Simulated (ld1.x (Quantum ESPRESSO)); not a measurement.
# A PAW potential for Ru, from input to tests

Task: generate the file, and judge it by its errors in other configurations, its logarithmic derivatives, its ghosts and its cutoff.

The numbers are computed with ld1.x (Quantum ESPRESSO) 7.5 (PBEsol, scalar-relativistic, spin-unpolarised reference atom).

## Step 1: The design

The settings as typed:

```
element                 : ruthenium (Ru, Z = 44)
type                    : PAW
frozen core             : [Ar] 3d10
valence charge          : 16
reference configuration : 4s2 4p6 4d7 5s1 5p0
partial waves           : 4s (bound): rcut 1.35, rcutus 1.70 bohr; 5s (bound): rcut 1.35, rcutus 1.70 bohr; 4p (bound): rcut 1.65, rcutus 2.10 bohr; 5p (bound, empty): rcut 1.65, rcutus 2.10 bohr; 4d (bound): rcut 0.95, rcutus 1.25 bohr; 4d channel at 0.25 Ry: rcut 0.95, rcutus 1.25 bohr
local potential         : all-electron potential smoothed inside 1.35 bohr (lloc = -1)
core correction         : a·sin(br)/r model core inside 1.05 bohr
augmentation charge     : GAUSS, radius 0.85 bohr
```

The nodes and maxima of the atom's own shells, from an earlier all-electron run, set the scale for the radii.

All-electron outer shells of the reference configuration (PBEsol, scalar-relativistic, ld1.x):

```csv
shell,level (eV),outermost node (bohr),outermost maximum (bohr)
3p,-446.95,0.16,0.36
3d,-273.13,–,0.30
4s,-76.31,0.48,0.92
4p,-46.38,0.49,0.98
4d,-5.22,0.48,1.21
5s,-4.27,1.24,2.73
5p,-0.87,1.41,3.87
```

## Step 2: Generating the potential

Input file Ru.in:

```
 &input
   title='Ru', zed=44., rel=1, dft='PBESOL', iswitch=3,
   config='[Kr] 4d7 5s1 5p0',
   nld=3, rlderiv=2.30, eminld=-8.0, emaxld=5.0, deld=0.04
 /
 &inputp
   pseudotype=3, lpaw=.true., tm=.true., lloc=-1, rcloc=1.35,
   nlcc=.true., rcore=1.05,
   which_augfun='GAUSS', rmatch_augfun=0.85,
   file_pseudopw='Ru.UPF', file_wfcaegen='ae.wfc', file_wfcncgen='nc.wfc', file_beta='beta', file_chi='chi', file_wfcusgen='us.wfc'
 /
6
4S  1  0   2.00   0.00  1.35  1.70  0.0
5S  2  0   1.00   0.00  1.35  1.70  0.0
4P  2  1   6.00   0.00  1.65  2.10  0.0
5P  3  1   0.00   0.00  1.65  2.10  0.0
4D  3  2   7.00   0.00  0.95  1.25  0.0
4D  3  2   0.00   0.25  0.95  1.25  0.0
 &test
   configts(1)='4s2 4p6 4d7 5s1 5p0'
 /
```

Launch:

```console
$ ld1.x < Ru.in > Ru.out
```

Output in Ru.out (without the banner and most projector matrices):

```text
     Program LD1 v.7.5
     --------------------------- All-electron run ----------------------------

     Ru
     scalar relativistic calculation

     atomic number is 44.00
     dft =PBESOL   lsd =0 sic =0 latt =0  beta=0.20 tr2=1.0E-14
     Exchange-correlation= PBESOL
                           (   1   4  10   8   0   0   0)
     mesh =1233 r(mesh) = 101.06970 a.u. xmin = -7.00 dx = 0.01250
     1 Ry =  13.60569312 eV, c = 137.03599908

     n l     nl                  e(Ry)          e(Ha)          e(eV)
     1 0     1S 1( 2.00)     -1611.4219      -805.7110    -21924.5120
     2 0     2S 1( 2.00)      -231.7044      -115.8522     -3152.4986
     2 1     2P 1( 6.00)      -207.5575      -103.7788     -2823.9643
     3 0     3S 1( 2.00)       -40.7836       -20.3918      -554.8887
     3 1     3P 1( 6.00)       -32.8500       -16.4250      -446.9467
     4 0     4S 1( 2.00)        -5.6090        -2.8045       -76.3146
     4 1     4P 1( 6.00)        -3.4088        -1.7044       -46.3795
     3 2     3D 1(10.00)       -20.0745       -10.0373      -273.1280
     4 2     4D 1( 7.00)        -0.3834        -0.1917        -5.2165
     5 0     5S 1( 1.00)        -0.3137        -0.1569        -4.2681
     5 1     5P 1( 0.00)        -0.0636        -0.0318        -0.8649

     final scf error:  8.6E-15 reached in  31 iterations

     Etot =   -9056.870064 Ry,   -4528.435032 Ha, -123224.994752 eV

     Ekin =    9364.981604 Ry,    4682.490802 Ha,  127417.065804 eV
     Encl =  -21853.245723 Ry,  -10926.622861 Ha, -297328.555044 eV
     Eh   =    3693.446866 Ry,    1846.723433 Ha,   50251.904628 eV
     Exc  =    -262.052812 Ry,    -131.026406 Ha,   -3565.410140 eV

     normalization and overlap integrals

     s(1S/1S) =  1.000000  <r> =   0.0334  <r2> =    0.0015  r(max) =   0.0216
     s(2S/2S) =  1.000000  <r> =   0.1457  <r2> =    0.0250  r(max) =   0.1229
     s(2P/2P) =  1.000000  <r> =   0.1270  <r2> =    0.0197  r(max) =   0.0981
     s(3S/3S) =  1.000000  <r> =   0.4030  <r2> =    0.1859  r(max) =   0.3600
     s(3P/3P) =  1.000000  <r> =   0.4032  <r2> =    0.1891  r(max) =   0.3555
     s(4S/4S) =  1.000000  <r> =   1.0186  <r2> =    1.1768  r(max) =   0.9193
     s(4P/4P) =  1.000000  <r> =   1.1284  <r2> =    1.4621  r(max) =   0.9785
     s(3D/3D) =  1.000000  <r> =   0.3843  <r2> =    0.1768  r(max) =   0.3022
     s(4D/4D) =  1.000000  <r> =   1.7030  <r2> =    3.6423  r(max) =   1.2102
     s(5S/5S) =  1.000000  <r> =   3.3581  <r2> =   13.0619  r(max) =   2.7273
     s(5P/5P) =  1.000000  <r> =   5.2664  <r2> =   33.5220  r(max) =   3.8702

     ------------------------ End of All-electron run ------------------------

     --------------------- Generating PAW atomic setup --------------------

      Generating local potential from pseudized AE potential:
      Matching radius rcloc =   1.3500

      Local pseudo, rcloc= 1.338 Estimated cut-off energy=    14.08 Ry

      Computing core charge for nlcc:

       r > 1.05 : true rho core
       r < 1.05 : rho core = a sin(br)/r    a=   1.15  b=   2.71

      Integrated core pseudo-charge :   0.51
      Wfc-us  4S rcutus= 1.717  Estimated cut-off energy=    18.84 Ry
      Wfc-us  5S rcutus= 1.717  Estimated cut-off energy=    38.20 Ry
      Wfc-us  4P rcutus= 2.098  Estimated cut-off energy=    19.88 Ry
      Wfc-us  5P rcutus= 2.098  Estimated cut-off energy=    37.28 Ry
      Wfc-us  4D rcutus= 1.241  Estimated cut-off energy=    72.14 Ry
      Wfc-us  4D rcutus= 1.241  Estimated cut-off energy=    73.34 Ry

     Required augmentation: GAUSS   radius:    0.850000
     Message from routine us2paw:
     GAUSS augmentation functions are ususally harder than BESSEL; use BESSEL instead unless you have discontinuity in local potential

     Estimated PAW energy = -426.307777 Ryd

     The PAW screened D coefficients
    11.35318     6.22729     0.00000     0.00000     0.00000     0.00000
     6.22729     2.95597     0.00000     0.00000     0.00000     0.00000
     0.00000     0.00000    -0.90412     1.36169     0.00000     0.00000
     0.00000     0.00000     1.36169     0.85061     0.00000     0.00000
     0.00000     0.00000     0.00000     0.00000     0.24839     0.21803
     0.00000     0.00000     0.00000     0.00000     0.21803     0.19188

     The PAW descreened D coefficients (US)
     0.93354    -1.87582     0.00000     0.00000     0.00000     0.00000
    -1.87582    -1.63756     0.00000     0.00000     0.00000     0.00000
     0.00000     0.00000    12.19905    -2.79576     0.00000     0.00000
     0.00000     0.00000    -2.79576    -3.40914     0.00000     0.00000
     0.00000     0.00000     0.00000     0.00000     0.18674     0.17270
     0.00000     0.00000     0.00000     0.00000     0.17270     0.16055

     ------------------- End of pseudopotential generation -------------------

     [... the all-electron block is printed once more ...]


     Computing logarithmic derivative in   2.30385
     Computing logarithmic derivative in   2.30385
     Computing the partial wave expansion
     R is outside the sphere for l=    0 j= 0.00
     R is outside the sphere for l=    0 j= 0.00
     R is outside the sphere for l=    1 j= 0.00
     R is outside the sphere for l=    1 j= 0.00
     R is outside the sphere for l=    2 j= 0.00
     R is outside the sphere for l=    2 j= 0.00

     ---------------------- Testing the pseudopotential ----------------------

     Ru
     scalar relativistic calculation

     atomic number is 44.00   valence charge is 16.00
     dft = SLA  PW   PSX  PSC   lsd =0 sic =0 latt =0  beta=0.20 tr2=1.0E-14
     mesh =1233 r(mesh) = 101.06970 xmin = -7.00 dx = 0.01250

     n l     nl             e AE (Ry)        e PS (Ry)    De AE-PS (Ry)
     1 0     4S   1( 2.00)       -5.60902       -5.60900       -0.00001
     2 1     4P   1( 6.00)       -3.40883       -3.40882       -0.00001
     3 2     4D   1( 7.00)       -0.38341       -0.38340       -0.00001
     2 0     5S   1( 1.00)       -0.31370       -0.31370       -0.00000
     3 1     5P   1( 0.00)       -0.06357       -0.06357       -0.00000

     eps = 3.6E-16  iter = 11

     Etot =   -9056.870064 Ry,   -4528.435032 Ha, -123224.994752 eV
     Etotps =  -426.307738 Ry,    -213.153869 Ha,   -5800.212259 eV

     Ekin =     261.573982 Ry,     130.786991 Ha,    3558.895324 eV
     Encl =    -587.146089 Ry,    -293.573044 Ha,   -7988.529501 eV
     Ehrt =     161.317225 Ry,      80.658612 Ha,    2194.832658 eV
     Ecxc =    -262.052856 Ry,    -131.026428 Ha,   -3565.410741 eV
     (Ecc =      -0.427287 Ry,      -0.213644 Ha,      -5.813541 eV)

     ---------------------- End of pseudopotential test ----------------------
```

It took 1.7 s on 1 thread, shared host. (Generation and the later configuration tests together.)

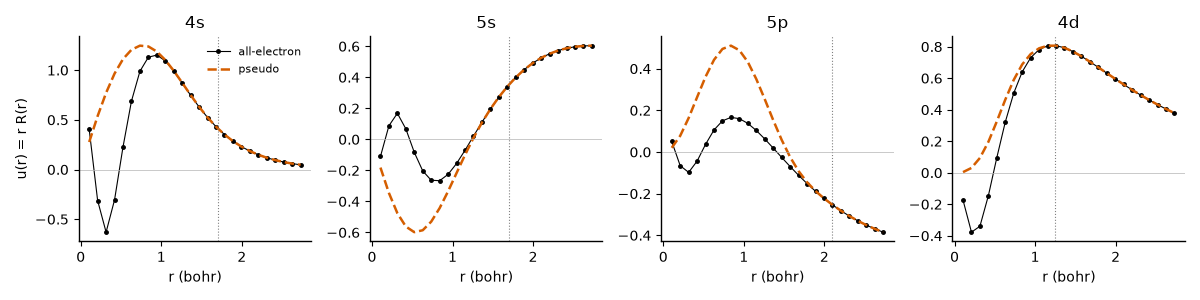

All-electron and pseudo partial waves (4s, 5s, 5p, 4d), with the matching radii dotted. The curves join 26 sampled radii, too few to resolve the innermost nodes.

## Step 3: Transferability test

Input file Ru.test.in:

```
 &input
   title='Ru', zed=44., rel=1, dft='PBESOL', iswitch=2,
   config='[Kr] 4d7 5s1 5p0'
 /
 &test
   file_pseudo='Ru.UPF', nconf=8,
   configts(1)='4s2 4p6 4d7 5s1 5p0',
   configts(2)='4s2 4p6 4d7 5s0 5p0',
   configts(3)='4s2 4p6 4d6 5s0 5p0',
   configts(4)='4s2 4p6 4d5 5s0 5p0',
   configts(5)='4s2 4p5 4d7 5s1 5p0',
   configts(6)='4s2 4p6 4d8 5s0 5p0',
   configts(7)='4s2 4p6 4d7.5 5s0.5 5p0',
   configts(8)='4s2 4p6 4d7 5s0.5 5p0'
 /
```

Launch:

```console
$ ld1.x < Ru.test.in > Ru.test.out
```

Ru.test.out, the pseudopotential blocks:

```text
     ---------------------- Testing the pseudopotential ----------------------

     Ru
     scalar relativistic calculation

     atomic number is 44.00   valence charge is 16.00
     dft =SLA  PW   PSX  PSC   lsd =0 sic =0 latt =0  beta=0.20 tr2=1.0E-14
     mesh =1233 r(mesh) = 101.06970 xmin = -7.00 dx = 0.01250

     n l     nl             e AE (Ry)        e PS (Ry)    De AE-PS (Ry)
     1 0     4S   1( 2.00)       -5.60902       -5.60900       -0.00001
     2 1     4P   1( 6.00)       -3.40883       -3.40882       -0.00001
     3 2     4D   1( 7.00)       -0.38341       -0.38340       -0.00001
     2 0     5S   1( 1.00)       -0.31370       -0.31370       -0.00000
     3 1     5P   1( 0.00)       -0.06357       -0.06357       -0.00000

     eps = 3.4E-15  iter = 15

     Etot =   -9056.870064 Ry,   -4528.435032 Ha, -123224.994752 eV
     Etotps =  -426.307737 Ry,    -213.153869 Ha,   -5800.212251 eV

     Ekin =     261.573983 Ry,     130.786991 Ha,    3558.895339 eV
     Encl =    -587.146089 Ry,    -293.573045 Ha,   -7988.529506 eV
     Ehrt =     161.317225 Ry,      80.658612 Ha,    2194.832657 eV
     Ecxc =    -262.052856 Ry,    -131.026428 Ha,   -3565.410741 eV
     (Ecc =      -0.427287 Ry,      -0.213644 Ha,      -5.813541 eV)

     ---------------------- End of pseudopotential test ----------------------

     ---------------------- Testing the pseudopotential ----------------------

     Ru
     [...]
     n l     nl             e AE (Ry)        e PS (Ry)    De AE-PS (Ry)
     1 0     4S   1( 2.00)       -6.15206       -6.15483        0.00277
     2 1     4P   1( 6.00)       -3.95459       -3.95704        0.00245
     3 2     4D   1( 7.00)       -0.92212       -0.92280        0.00068
     2 0     5S   1( 0.00)       -0.76879       -0.76836       -0.00043
     3 1     5P   1( 0.00)       -0.44196       -0.44163       -0.00034

     eps = 3.3E-15  iter = 15

     Etot =   -9056.333607 Ry,   -4528.166804 Ha, -123217.695881 eV
     Etotps =  -425.771391 Ry,    -212.885696 Ha,   -5792.914893 eV
     dEtot_ae =       0.536457 Ry
     dEtot_ps =       0.536346 Ry,   Delta E=       0.000111 Ry

     [...]
     ---------------------- End of pseudopotential test ----------------------

     ---------------------- Testing the pseudopotential ----------------------

     Ru
     [...]
     n l     nl             e AE (Ry)        e PS (Ry)    De AE-PS (Ry)
     1 0     4S   1( 2.00)       -7.08712       -7.08183       -0.00529  !
     2 1     4P   1( 6.00)       -4.87726       -4.87344       -0.00382
     3 2     4D   1( 6.00)       -1.77344       -1.77145       -0.00200
     2 0     5S   1( 0.00)       -1.39537       -1.39570        0.00032
     3 1     5P   1( 0.00)       -0.97839       -0.98152        0.00312

     eps = 8.7E-15  iter = 12

     Etot =   -9054.997085 Ry,   -4527.498543 Ha, -123199.511572 eV
     Etotps =  -424.435125 Ry,    -212.217562 Ha,   -5774.734056 eV
     dEtot_ae =       1.872979 Ry
     dEtot_ps =       1.872613 Ry,   Delta E=       0.000366 Ry

     [...]
     ---------------------- End of pseudopotential test ----------------------
```

5 tests gave no usable energy difference (4s2 4p6 4d5 5s0 5p0; 4s2 4p5 4d7 5s1 5p0; 4s2 4p6 4d8 5s0 5p0; 4s2 4p6 4d7.5 5s0.5 5p0; others); the test run stopped with "negative rho".

Excitation and ionisation energies from 4s2 4p6 4d7 5s1 5p0, with the error of the potential. The frozen-core shift comes from a second all-electron run, not shown, with the core orbitals held at their reference shape; it is that run's ΔE less the relaxed one.

```tsv
valence configuration	charge	ΔE all-electron (eV)	error AE − PS (meV)	frozen-core shift (meV)
4s2 4p6 4d7 5s0 5p0	+1	7.299	+1.5	+1.8
4s2 4p6 4d6 5s0 5p0	+2	25.483	+5.0	+0.2
```

## Step 4: Does it scatter like the atom?

Taken from the files of the generation run. The phase is arctan(r·u′/u) with u = r·R, unwrapped, with energies in Ry. A pole is an energy at which the radial function vanishes at the test radius. The pseudo phase is shifted by a multiple of π to meet the all-electron one at the reference energy. Levels narrower than the energy grid can be missing from the poles. Left out: p, where the overlap operator is not positive , so their phases aren't trusted. The last column is the largest difference on the grid between −1 and +1 Ry.

```tsv
channel	radius (bohr)	reference (Ry)	poles AE	poles PS	window around the reference with phases within 0.05 rad (Ry)	largest difference near zero (rad)
s	2.30	-0.31	-5.54, 4.00	-5.54, 4.01	the whole range	0.000
d	2.30	-0.38	0.28	0.28	the whole range	0.000
```

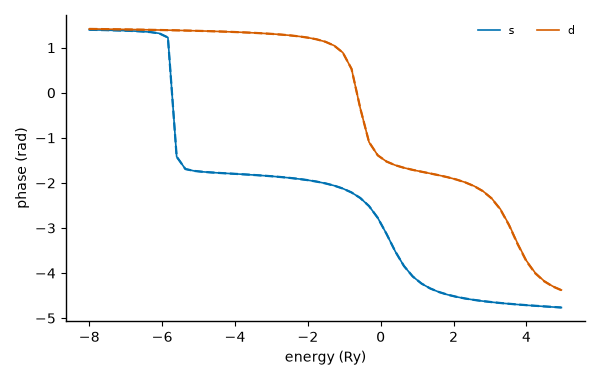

Phases by channel: all-electron solid, pseudo dashed.

## Step 5: Plane-wave convergence, by spherical Bessel functions

This step uses the generator's waves and projectors in a separate script. Basis: spherical Bessel functions vanishing at 20 bohr, q² up to the cutoff; potential fixed at the reference.

No cutoffs are read. The overlap operator is not positive in p (lowest eigenvalue -0.438), so the test is not defined there. The ghost test is not conclusive.

## Step 6: Outcome

| quantity | value |
| --- | --- |
| cutoffs | not determined |
| bound ghosts | not determined |
| largest test error (AE − PS) | +5.0 meV, for 4s2 4p6 4d6 5s0 5p0 (5 tests unsolved) |
| largest phase difference near zero energy, channels read | 0.000 rad |
| lowest eigenvalue of the overlap (Bessel basis) | -0.438 (p) |

**Reading.** The overlap operator is not positive definite in p, so a plane-wave run would break down once the basis is large enough. The worst unpolarised test, 4s2 4p6 4d6 5s0 5p0, is off by 5.0 meV on 25.5 eV; by total energies transferability rates as very good where solved. The test run broke off, so later configurations gave nothing; the verdict rests on few tests. No cutoffs are read. Ghosts could not be judged. Near zero energy the phases of the channels with partial waves that could be evaluated agree within 0.001 rad. These are tests on the free atom; a crystal test is still owed.
